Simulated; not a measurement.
# AlCuOS: what the fields show

Input

```
crystal:
  periodic: [false, false, false]
  atoms:
    - {symbol: Al, position_ang: [-3.518592, -2.428818, -1.244604]}
    - {symbol: Cu, position_ang: [-5.113279, -4.174919, 0.204079]}
    - {symbol: O, position_ang: [-4.044054, -1.352860, -2.327864]}
    - {symbol: S, position_ang: [-2.996485, -3.901087, 0.212758]}
basis:
  gaussian:
    orbitals: def2-TZVPD
hamiltonian:
  xc: {name: PBE0}
output:
  forces: true
  orbitals: {seedname: orbitals}
```

Launched as:

```sh
dft run input.yaml --threads 1 --pin off --max-ram 2610MiB --events-out events.jsonl --progress --plain --runs-dir runs
```

Geometry: PBE0-D3(BJ)/pcseg-1.

Computed with isolated molecule in a Gaussian basis; Kohn-Sham density functional theory, functional PBE0.

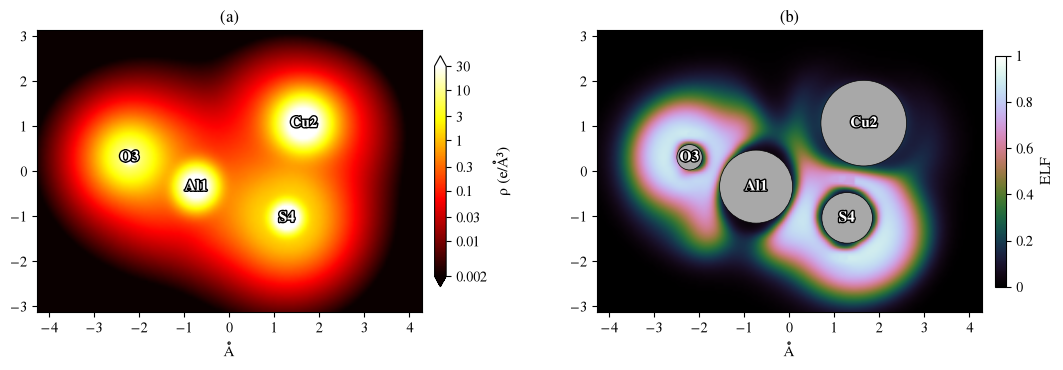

Figure 1. (a) electron density; (b) electron localisation function on the molecular plane. Grey discs cover the atomic cores in the ELF map.

> What does the map show?

The section cuts through Al, Cu, O and S sites.
Al–O (1.61 Å): the density is about 1.1 e/Å³ at the midpoint; the ELF peaks at about 0.80 in the valence shell of O, 0.6 Å from its nucleus, and is about 0.40 at the midpoint.
Cu–S (2.13 Å): ρ at the midpoint is about 0.67 e/Å³; the ELF peaks at about 0.75 in the valence shell of S, 0.9 Å from its nucleus, and is about 0.45 at the midpoint.
Al–S (2.14 Å): ρ is about 0.69 e/Å³ halfway; the ELF peaks at about 0.85 in the valence shell of S, 1.0 Å from its nucleus, and is about 0.80 at the midpoint.
The ELF also peaks beside O3, away from the bonds: lone-pair regions.

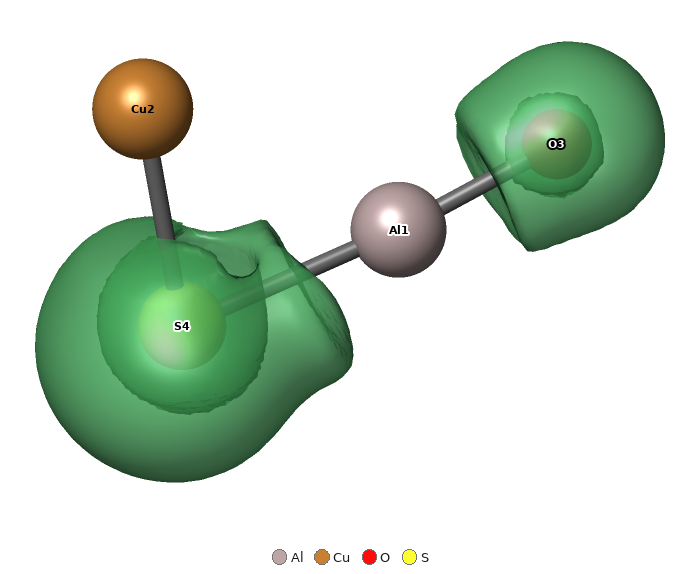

Figure 2. Isosurface of the electron localisation function at 0.75 (green), seen at an oblique angle. Core shells and regions of very low density are left out.

> Where are the electrons localised?

The surface consists of one region on S in which the atom's valence shell and bonds are merged and one region wrapped around O (its valence shell).

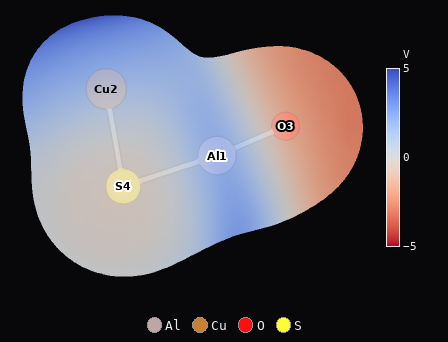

Figure 3. The electrostatic potential painted on the density surface at 0.002 e/bohr³, seen across its widest extent; red is negative and blue positive.

> Where is the surface potential most negative and most positive?

The most negative region (about −2.9 V) lies over O3, the most positive (about +4.7 V) over Cu2. O3 is a likely acceptor of a hydrogen bond.

> What dipole moment does the calculation give?

Its dipole moment is 6.85 D.

The run behind this (4 atoms in its input) took 12 s of wall time on one thread of Arm Neoverse V1. The host was shared, and the program was a development build.
